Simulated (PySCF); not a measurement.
# One shape, several levels: CH5N (methylamine)

We compute a comparison of 6 runs (B2PLYP/STO-6G, B3LYP/STO-6G, PBE0/STO-6G, SVWN5/STO-6G, r2SCAN/STO-6G, UMP2/STO-6G) of CH5N (methylamine). The job is set up through a Python script.

The results are computed with PySCF 2.14.0.

1 further run of the same task is left out (set aside as unsound or not needed).

## 1. The system as given

CH5N has 7 atoms, charge 0, and is taken as a singlet. As SMILES, `CN`. The C1–H4 distance was set to 1.966 Å, away from the relaxed value. At this shape a bond of the SMILES string is far longer than usual.

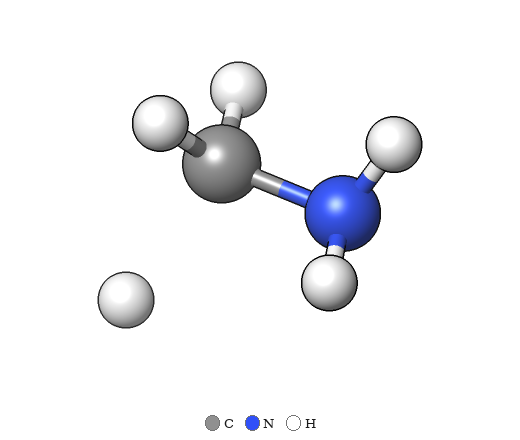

Viewed from a chosen angle; carbon grey, nitrogen blue, hydrogen white.

## 2. The energy at B2PLYP/STO-6G (run 1)

run.py

```python
from pyscf import gto, dft, mp

molecule = gto.M(
    atom='''
C     -1.116985     0.573439     0.875544
N      1.293172     1.573671     1.729700
H     -2.081879    -0.688898     2.215360
H     -0.618318    -1.305234    -2.291293
H     -2.395763     2.137566     0.452245
H      2.514691     0.153542     2.113315
H      1.075286     2.565589     3.349952
''',
    basis='sto-6g',
    verbose=4,
    unit='bohr',
    charge=0,
    max_memory=1860,
    spin=0,
)

mf = dft.RKS(molecule)
mf.xc = '0.53*HF + 0.47*B88, 0.73*LYP'
mf.conv_tol = 1e-10
mf.grids.level = 5
mf.kernel()
if not mf.converged:
    mf = mf.newton().run(mf.mo_coeff, mf.mo_occ)

pt = mp.MP2(mf, frozen=2).run()
e_final = mf.e_tot + 0.27 * pt.e_corr
print('PT2 part  %.8f' % (0.27 * pt.e_corr))
print(f'total energy: {e_final:.8f} hartree')
```

The run is started by

```sh
OMP_NUM_THREADS=1 python run.py
```

The program printed:

```text
PySCF version 2.14.0

[... 75 lines left out ...]
converged SCF energy = -95.1590676171315
[... 1 line left out ...]
******** <class 'pyscf.mp.mp2.RMP2'> ********
nocc = 7, nmo = 13
frozen orbitals 2
E(RMP2) = -95.3465838557701  E_corr = -0.187516238638619
E(SCS-RMP2) = -95.3695742585719  E_corr = -0.2105066414404
E_corr(same-spin) = -0.0167455902991649
E_corr(oppo-spin) = -0.170770648339454
PT2 part  -0.05062938
total energy: -95.20969700 hartree
```

It took 3.6 s on 1 thread of Arm Neoverse V1, shared host; peak memory 0.19 GiB.

## 3. A single-point energy at B3LYP/STO-6G (run 2)

run.py

```python
from pyscf import gto, dft

mol = gto.M(
    atom=[
    ('C', (-0.591083, 0.303451, 0.463318)),
    ('N', (0.684317, 0.832751, 0.915318)),
    ('H', (-1.101683, -0.364549, 1.172318)),
    ('H', (-0.327200, -0.690700, -1.212500)),
    ('H', (-1.267783, 1.131151, 0.239318)),
    ('H', (1.330717, 0.081251, 1.118318)),
    ('H', (0.569017, 1.357651, 1.772718)),
],
    charge=0,
    max_memory=1860,
    spin=0,
    verbose=3,
    basis='sto-6g',
)

mf = dft.RKS(mol, xc='b3lyp')
mf.grids.level = 5
mf.conv_tol = 1e-10
mf.kernel()
if not mf.converged:
    mf = mf.newton().run(mf.mo_coeff, mf.mo_occ)

e_final = mf.e_tot
print(f'total energy: {e_final:.8f} hartree')
```

The run is started by

```sh
OMP_NUM_THREADS=1 python run.py
```

The program printed:

```text
converged SCF energy = -95.3905472947252
total energy: -95.39054729 hartree
```

Run time: 3.9 s. Hardware: 1 thread of Arm Neoverse V1, shared host; peak memory 0.19 GiB.

Run 3 isn't shown in full; the table further down has it.

## 4. A single-point energy at SVWN5/STO-6G (run 4)

calc.py

```python
from pyscf import gto, dft

mol = gto.Mole()
mol.atom = '''
C   -0.591083   0.303451   0.463318
N    0.684317   0.832751   0.915318
H   -1.101683  -0.364549   1.172318
H   -0.327200  -0.690700  -1.212500
H   -1.267783   1.131151   0.239318
H    1.330717   0.081251   1.118318
H    0.569017   1.357651   1.772718
'''
mol.max_memory = 1860
mol.verbose = 4
mol.basis = 'sto-6g'
mol.build()

ks = dft.RKS(mol, xc='svwn')
ks.grids.level = 5
ks.conv_tol = 1e-10
ks.kernel()
if not ks.converged:
    ks = ks.newton().run(ks.mo_coeff, ks.mo_occ)

etot = ks.e_tot
print('Final energy', etot)
```

The run is started by

```sh
OMP_NUM_THREADS=1 python calc.py
```

The program printed:

```text
PySCF version 2.14.0

[... 77 lines left out ...]
converged SCF energy = -94.5181249345441
Final energy -94.51812493454406
```

It took 2.9 s on 1 thread of Arm Neoverse V1, shared host; peak memory 0.14 GiB.

Run 5 isn't shown in full; the table further down has it.

## 5. A single-point energy at UMP2/STO-6G (run 6)

run.py

```python
from pyscf import gto, mp

mol = gto.Mole()
mol.atom = '''
C     -1.116985     0.573439     0.875544
N      1.293172     1.573671     1.729700
H     -2.081879    -0.688898     2.215360
H     -0.618318    -1.305234    -2.291293
H     -2.395763     2.137566     0.452245
H      2.514691     0.153542     2.113315
H      1.075286     2.565589     3.349952
'''
mol.unit = 'bohr'
mol.basis = 'sto-6g'
mol.charge = 0
mol.verbose = 3
mol.max_memory = 1860
mol.build()

myscf = mol.UHF()
myscf.conv_tol = 1e-10
myscf.kernel()
if not myscf.converged:
    myscf = myscf.newton().run(myscf.mo_coeff, myscf.mo_occ)
for _ in range(3):
    mo, _, stable, _ = myscf.stability(return_status=True)
    if stable:
        break
    myscf.kernel(myscf.make_rdm1(mo, myscf.mo_occ))

pt = mp.MP2(myscf, frozen=2).run()
e_final = pt.e_tot
print('E(%s) = %.9f' % ('MP2', e_final))
```

The run is started by

```sh
OMP_NUM_THREADS=1 python run.py
```

The program printed:

```text
converged SCF energy = -94.7248687732782  <S^2> = 3.6557424e-12  2S+1 = 1
<class 'pyscf.scf.uhf.UHF'> wavefunction has an internal instability
converged SCF energy = -94.7820128587031  <S^2> = 0.76746916  2S+1 = 2.0173935
<class 'pyscf.scf.uhf.UHF'> wavefunction is stable in the internal stability analysis
E(UMP2) = -94.8693891127761  E_corr = -0.0873762540730376
E(SCS-UMP2) = -94.8792779632334  E_corr = -0.0972651045303437
E(MP2) = -94.869389113
```

It took 1 s on 1 thread of Arm Neoverse V1, shared host; peak memory 0.12 GiB.

## 6. The series

```
run          level  frozen core orbitals  integration grid  energy (Eh)  dipole moment (D) of the reference  HOMO energy (eV)  LUMO energy (eV)  wall time
  1  B2PLYP/STO-6G                     2                 5   -95.209697                                1.85             -5.71              2.98      3.6 s
  2   B3LYP/STO-6G                     –                 5   -95.390547                                1.90             -3.99              1.16      3.9 s
  3    PBE0/STO-6G                     –                 5   -95.273821                                1.87             -4.17              1.54      3.6 s
  4   SVWN5/STO-6G                     –                 5   -94.518125                                1.91             -2.29              0.84      2.9 s
  5  r2SCAN/STO-6G                     –                 5   -95.340799                                1.95             -2.99              0.53      4.5 s
  6    UMP2/STO-6G                     2                 –   -94.869389                                1.67             -8.59              8.34        1 s
```

## 7. Summary of results

| quantity | value |
| --- | --- |
| run 6: total energy | -94.86939 Eh |
| run 6: dipole moment (Hartree–Fock density) | 1.67 D |
| run 6: HOMO energy (Hartree–Fock orbitals) | -8.59 eV |
| run 6: LUMO energy (Hartree–Fock orbitals) | 8.34 eV |
| run 6: HOMO–LUMO gap (Hartree–Fock orbitals) | 16.93 eV |
| run 6: correlation energy (2 core orbitals frozen) | -87.4 mEh |
| run 6: ⟨S²⟩ of the reference determinant | 0.767 |

**Reading.** Over runs 1, 2, 3, 4, 5 the dipole moment (its size) runs from 1.85 D (B2PLYP/STO-6G) to 1.95 D (r2SCAN/STO-6G). A double hybrid's value is that of its SCF part. Over runs 1, 2, 3, 4, 5 the HOMO–LUMO gap runs from 3.14 eV (SVWN5/STO-6G) to 8.69 eV (B2PLYP/STO-6G). Totals of different functionals can't be ranked against each other. In runs 1, 2, 3, 4, 5, 6 the basis is minimal, so the values are rough. In runs 1, 2, 3, 4, 5 a closed-shell determinant meets a far-stretched bond, which it describes badly. Spin contamination of the reference: run 6 ⟨S²⟩ = 0.77. Where it is this large, the reference is a mixture of spin states, and values that rest on it are in doubt. All runs together took 20 s, the longest 4.5 s.
